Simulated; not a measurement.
# The band structure of honeycomb SnTe bilayer

Honeycomb SnTe bilayer; a = 4.201 Å in the plane. These bands were taken from an LDA calculation by the program (a plane-wave cutoff of 420 eV and 12 × 12 × 1 k-points). Zero is the top of the valence band.

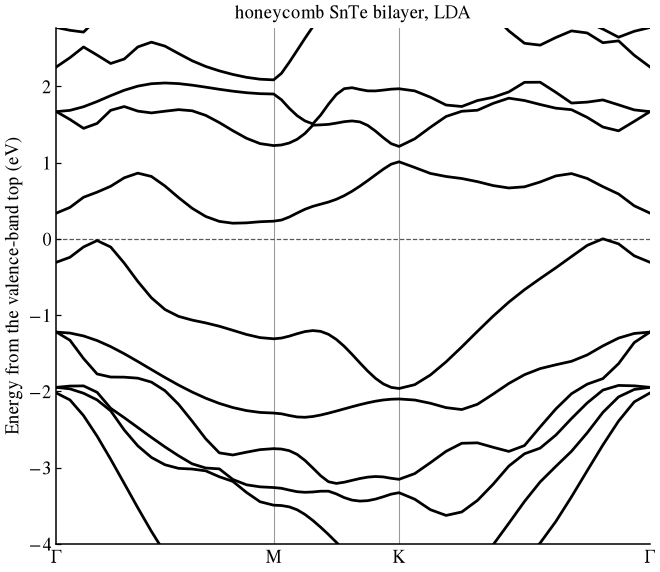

## Exercises

1. Where on the path does the valence band peak?
2. Where is the bottom of the conduction band?
3. Is the gap on this path direct, and how large is it?

## Answers

1. Between Γ and K (about 19 % of the way from Γ).
2. Between M and Γ (about 19 % of the way from M).
3. Indirect, 0.20 eV; the smallest vertical gap is 0.64 eV.

Spin–orbit coupling is left out.

The run (SCF, bands and DOS, LDA, SnTe, 4 atoms, k-mesh 12×12×1, cutoff 420 eV) took 21 s on 4 threads of Arm Neoverse V1, shared host.
